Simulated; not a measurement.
# Yb: single-point calculation

- system: Yb (1 atom in the cell)
- method: DFT, PBE, PAW with the program's default frozen-core files, scalar-relativistic, no spin polarisation

Its volume is 0.90 times that of the source entry. It belongs to a series of runs on one base structure; here: volume scaled by 0.901, to set the pressure. Figures and captions count atoms from 1; the log counts them from 0 in places.

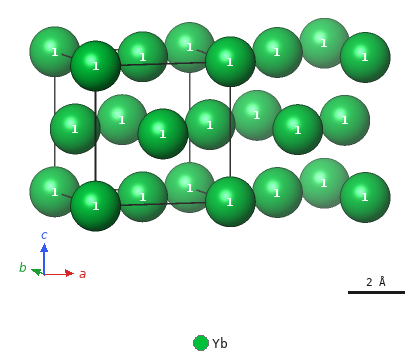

The structure (spheres-only view of the cell 4 times as large as that of the calculation, set on its symmetry axes, repeated 2 × 1 × 1, seen slightly off an axis; atoms are numbered from 1 in the order of the input). An atom can appear more than once, as a periodic image.

## Input
```yaml
crystal:
  lattice:
    - [0.0, 2.5223914897, 2.5223914897]
    - [2.5223914897, 0.0, 2.5223914897]
    - [2.5223914897, 2.5223914897, 0.0]
  atoms:
    - { symbol: Yb, position: [0.0, 0.0, 0.0] }
kpoints:
  mp_grid: { grid: [13, 13, 13] }
scf:
  occupations: { method: fermi_dirac, width: 0.05 }
hamiltonian:
  xc: pbe
  pseudopotentials: { kind: paw }
output:
  forces: true
  stress: true
  eigenvalues: true
  write_density: true
  write_potential: true
  elf: true
  volumetric_format: npy
```

Run on 2 threads of Intel Xeon @ 2.50GHz (Skylake/Cascade Lake), 32 GiB of memory available, shared host.

Command:
```bash
dft run input.yaml --threads 2 --pin off --max-ram 7168MiB --backend cpu --events-out ev --progress --plain --runs-dir out
```

## The program's output
```
Engine: dft, x86_64-unknown-linux-gnu
Pseudopotentials: kind: paw
Pseudopotential: Yb, paw, valence charge 24, recommended cutoff 420 eV (normal), Yb.paw
Functional definition: PBE
  parameter kappa = 0.804
  parameter beta = 0.06672455060314922
  exchange = pbe_x(kappa = kappa, mu = beta*pi^2/3)
  correlation = pbe_c(beta = beta)
Crystal: 1 atoms, lattice volume = 32.097 Å³
Basis set: ecut = 420 eV, 609 PW (Γ), exchange–correlation on 48×48×48 points (8 copies of the dense FFT grid, shifted against one another)
Bands: 16, of which v1, the nominal top of the filled ones, is band 12 counted from 1 (11 counted from 0)
Symmetry: 48 space group operations
Space group: Fm-3m (ITA 225), of the structure as read, at distance tolerance 3.2e-5 Å
k-points: 84 of 2197
Non-local potential: Yb, projectors of the file, l = 0: 3, l = 1: 2, l = 2: 2, l = 3: 3
PAW form: soft (Blöchl's): semilocal exchange-correlation on the pseudo side does not see the compensation charge
PAW one-centre angular grid: Yb, 590 points (default); XC on 64 Gauss nodes
Initial density: superposition of atomic densities (neutral atoms: chi_scale 0, normalization atom), corrected by the library's trained network
Initial wavefunctions: pseudopotential atomic-orbital guess
Functional: x = pbe(κ = 0.804, μ = 0.2195149727645171), c = pbe(β = 0.06672455060314922)
SCF iter   1: F=—  HF=-13795.016814 eV  |F-HF|=—  |Δ(HF+E_count)|=         —  Δρ=1.36e-2  dr2=4.72e-2  ethr=1.77e-3  ⟨swp⟩=5.6  Hψ=6928  notcnv=0
preconditioner: auto → Kerker (q_TF=auto, 2.599 Å⁻¹)  [metal: Δε(μ)=0.038 eV  Ē_g=10.152 eV  σ=0.050 eV  W_gap=0.18  n_scr=14 (ndim 8)  ℏωp=30.7 eV  f_vac=0.000  D(μ)=0.99/eV (n_scr^D=8)]
SCF iter   2: F=—  HF=-13795.007917 eV  |F-HF|=—  |Δ(HF+E_count)|=   8.90e-3  Δρ=4.44e-3  dr2=5.64e-3  ethr=1.97e-4  ⟨swp⟩=2.0  Hψ=3181  notcnv=0
SCF iter   3: F=—  HF=-13795.006836 eV  |F-HF|=—  |Δ(HF+E_count)|=   1.08e-3  Δρ=2.04e-3  dr2=1.53e-3  ethr=2.35e-5  ⟨swp⟩=1.1  Hψ=1358  notcnv=0
SCF iter   4: F=—  HF=-13795.006285 eV  |F-HF|=—  |Δ(HF+E_count)|=   5.51e-4  Δρ=3.25e-4  dr2=5.75e-5  ethr=6.39e-6  ⟨swp⟩=2.0  Hψ=2099  notcnv=0
SCF iter   5: F=—  HF=-13795.006338 eV  |F-HF|=—  |Δ(HF+E_count)|=   5.34e-5  Δρ=2.08e-4  dr2=9.13e-6  ethr=2.40e-7  ⟨swp⟩=2.4  Hψ=2364  notcnv=0
SCF iter   6: F=—  HF=-13795.006337 eV  |F-HF|=—  |Δ(HF+E_count)|=   9.04e-7  Δρ=1.61e-4  dr2=5.98e-6  ethr=3.81e-8  ⟨swp⟩=2.2  Hψ=2375  notcnv=0
SCF iter   7: F=—  HF=-13795.006335 eV  |F-HF|=—  |Δ(HF+E_count)|=   1.90e-6  Δρ=1.72e-5  dr2=1.44e-7  ethr=2.49e-8  ⟨swp⟩=2.0  Hψ=1987  notcnv=0
SCF iter   8: F=-13795.006335 eV  HF=-13795.006335 eV  |F-HF|=1.28e-8  |Δ(HF+E_count)|=   2.39e-8  Δρ=9.07e-6  dr2=2.34e-8  ethr=4.17e-10  ⟨swp⟩=11.6  Hψ=12024  notcnv=0
SCF 1 converged in 8 iterations: F = -13795.006335 eV  dr2 = 2.34e-8
  greatest PAW one-centre occupation: 0.997 electrons in one spin orbital (limit 2), on the Yb atom at site 0 (counted from 0), in its partial waves of l = 0
SCF converged after 8 iterations
Free energy (F): -13795.006335 eV
Harris-Foulkes:  -13795.006335 eV  (|F-HF|=1.28e-8)
Internal energy: -13794.994638 eV  (E = F + TS)
E sigma→0 (E₀):  -13795.000486 eV
Entropy (-TS):   -0.011698 eV (-11.698 meV/atom)
Fermi energy:    12.122129 eV
--- Per-component energies (eV) ---
  E_band       = 34.860186
  E_kinetic    = 356.536050
  E_local      = -6043.316312  (includes V_loc(G=0)·N_el)
  E_nonlocal   = 547.645250
  E_hartree    = 2629.879972
  E_xc         = -164.026080
  E_vxc        = -204.300625  (∫ρ·V_xc dr)
  E_paw        = -7352.696707  (= ΣΔE_a)
  E_vpaw       = 118.520606  (= ΣTr[D̂ρ^β])
  E_aug_tail   = 0.000003  (compensation charges beyond the density's cutoff)
  E_ewald      = -3769.016813
  E_smearing   = -0.011698  (= −TS)
  E_closure    = 0.000000  (closes the sum)
  Σ components = -13795.006335   (vs F -13795.006335, Δ=0.00e0)
--- Forces (eV/Å), atoms counted from 1 ---
  atom   1  Yb     0.00000000    -0.00000000    -0.00000000
  max |Σ_I F_I| component: 1.77e-31 eV/Å
--- Stress (GPa, compression-positive) ---
        2.373243       0.000000      -0.000000
        0.000000       2.373243      -0.000000
       -0.000000      -0.000000       2.373243
  P = ⅓ Tr σ = 2.3732 GPa (23.732 kbar)
--- Band table (eV; the first three rows and the last of 84) ---
  k-point 0: bands = ["-39.4331", "-11.5692", "-11.5692", "-11.5692", "6.7085", "11.5678", "11.6837", "11.6837", "11.6837", "11.8028", "11.8028", "11.8028", "15.0981", "15.0981", "15.0981", "17.4920"]
  k-point 1: bands = ["-39.4315", "-11.5992", "-11.5731", "-11.5731", "6.8638", "11.5691", "11.6805", "11.6877", "11.6877", "11.7929", "11.7929", "11.8031", "14.8965", "15.1792", "15.1792", "17.3915"]
  k-point 2: bands = ["-39.4270", "-11.6813", "-11.5836", "-11.5836", "7.3113", "11.5737", "11.6717", "11.6988", "11.6988", "11.7687", "11.7687", "11.8038", "14.4132", "15.3506", "15.3506", "17.2284"]
  k-point 83: bands = ["-39.3959", "-11.9143", "-11.8726", "-11.7468", "11.5476", "11.6286", "11.6797", "11.6828", "11.7116", "11.7134", "11.7604", "12.0533", "12.8928", "13.0372", "15.5149", "19.4592"]
```

## File rho_z.tsv
```
# z_ang	rho[e/angstrom^3]
# format = dft-planar-average/11
# lattice	0.000000000	2.522391490	2.522391490
# lattice	2.522391490	0.000000000	2.522391490
# lattice	2.522391490	2.522391490	0.000000000
# sites	1
# site	70	0.000000000	0.000000000	0.000000000
0.000000	2.421463e0
0.148633	2.255515e0
0.297267	1.829064e0
0.445900	1.306598e0
0.594533	8.428297e-1
0.743167	5.128005e-1
0.891800	3.129248e-1
1.040433	2.034502e-1
1.189067	1.457248e-1
1.337700	1.153963e-1
1.486333	9.982460e-2
1.634967	9.260879e-2
1.783600	9.053924e-2
1.932233	9.260879e-2
2.080867	9.982460e-2
2.229500	1.153963e-1
2.378134	1.457248e-1
2.526767	2.034502e-1
2.675400	3.129248e-1
2.824034	5.128005e-1
2.972667	8.428297e-1
3.121300	1.306598e0
3.269934	1.829064e0
3.418567	2.255515e0
```

## File v_z.tsv
```
# z_ang	v_es[eV]	v_tot[eV]
# format = dft-planar-average/11
# xc	pbe
# density_cutoff_ev	1680
# datasets	Yb=:simpson_from_first_knot:soft
# lattice	0.000000000	2.522391490	2.522391490
# lattice	2.522391490	0.000000000	2.522391490
# lattice	2.522391490	2.522391490	0.000000000
# sites	1
# site	70	0.000000000	0.000000000	0.000000000
0.000000	-1.573103e0	-1.334256e1
0.148633	-1.229847e0	-1.291811e1
0.297267	-2.465482e-1	-1.168846e1
0.445900	1.246325e0	-9.796880e0
0.594533	3.069201e0	-7.443811e0
0.743167	5.047320e0	-4.839891e0
0.891800	7.042211e0	-2.194613e0
1.040433	8.919019e0	2.917683e-1
1.189067	1.050088e1	2.380779e0
1.337700	1.162536e1	3.869480e0
1.486333	1.229527e1	4.751036e0
1.634967	1.265651e1	5.170668e0
1.783600	1.277824e1	5.284544e0
1.932233	1.265651e1	5.170668e0
2.080867	1.229527e1	4.751036e0
2.229500	1.162536e1	3.869480e0
2.378134	1.050088e1	2.380779e0
2.526767	8.919019e0	2.917683e-1
2.675400	7.042211e0	-2.194613e0
2.824034	5.047320e0	-4.839891e0
2.972667	3.069201e0	-7.443811e0
3.121300	1.246325e0	-9.796880e0
3.269934	-2.465482e-1	-1.168846e1
3.418567	-1.229847e0	-1.291811e1
```

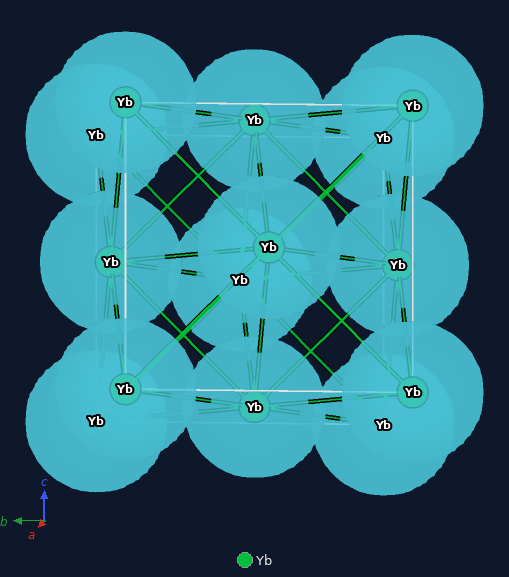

Isosurface of the valence charge density (pseudo) at 0.2 e/Å³ (cyan), seen at an oblique angle. Sticks mark near contacts. The outline is the cell set on symmetry axes. At this value the density breaks into separate islands; it holds about 90 % of the electrons treated as valence (semicore included). It is pinched off along the Yb–Yb (3.57 Å) contacts. On the grid the lowest density along these lines, outside the cores, is 0.09 e/Å³ (Yb–Yb, 3.57 Å). The fields are those of the smooth PAW valence density.

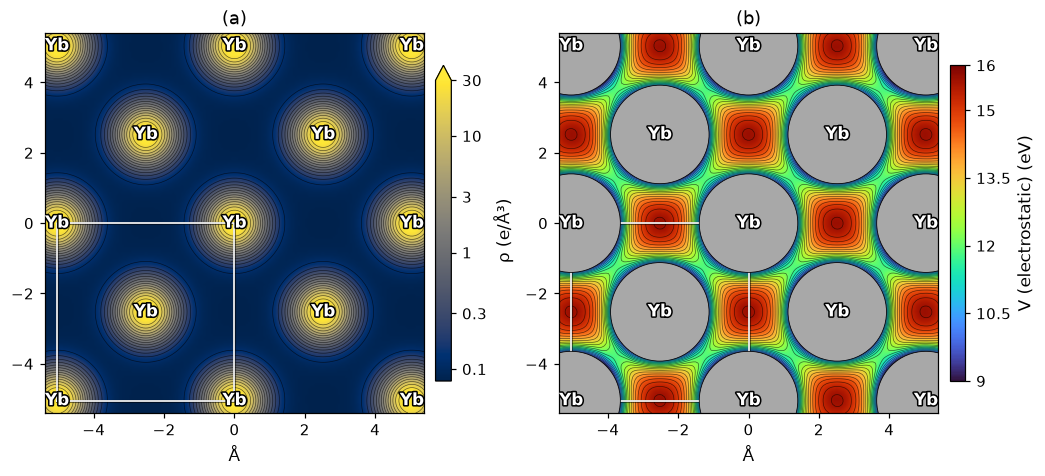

(a) valence electron density; (b) electrostatic potential (local pseudopotential plus Hartree) felt by an electron on the (010) plane of the conventional cell. Grey discs, where drawn, cover atomic cores. Yb–Yb (3.57 Å): ρ is about 0.09 e/Å³ halfway. Away from the nuclei the density in this plane falls to 0.08 e/Å³ at its lowest. Outside the cores the potential energy rises away from the atoms and is highest about 2.5 Å from the nearest atoms; outside the discs it spans about 6 eV, and its zero is arbitrary.

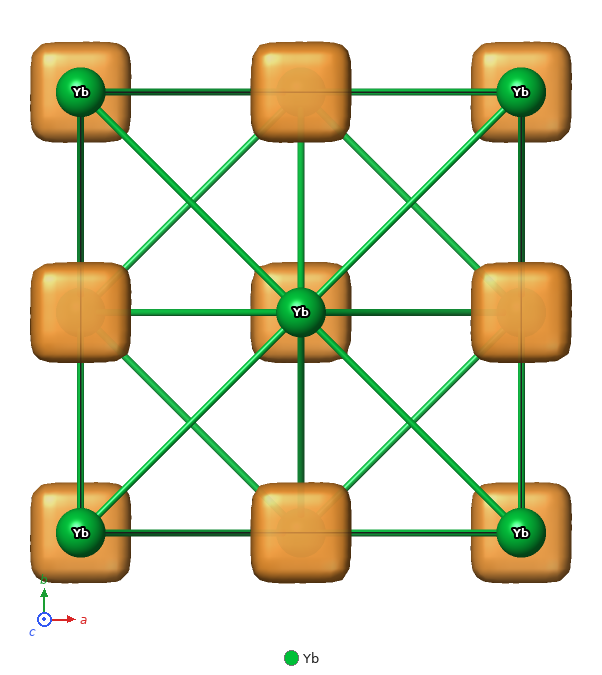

Isosurface of the electron localisation function at 0.5 (orange), seen along the c axis. Only the valence region is drawn (cores and ρ < 0.01 e/Å³ removed). Sticks mark near contacts. The outline is the cell set on symmetry axes. Along the contacts the grid gives the following. Yb–Yb (3.57 Å): the ELF is about 0.20 at the midpoint (no localised pair between them).

## Results in brief

```json
{"quantity": "outcome", "value": "converged"}
{"quantity": "space group (tolerance 0.01 Å)", "value": "Fm-3m (225)"}
{"quantity": "electrons treated", "value": "24"}
{"quantity": "free energy", "value": "−13795.0063 eV"}
{"quantity": "Fermi energy", "value": "12.122 eV"}
{"quantity": "pressure", "value": "2.37 GPa"}
{"quantity": "largest force (length of the vector)", "value": "under 0.001 eV/Å"}
{"quantity": "wall time", "value": "1.7 s (CPU time 3.2 s)"}
{"quantity": "peak memory", "value": "0.4 GiB"}
```
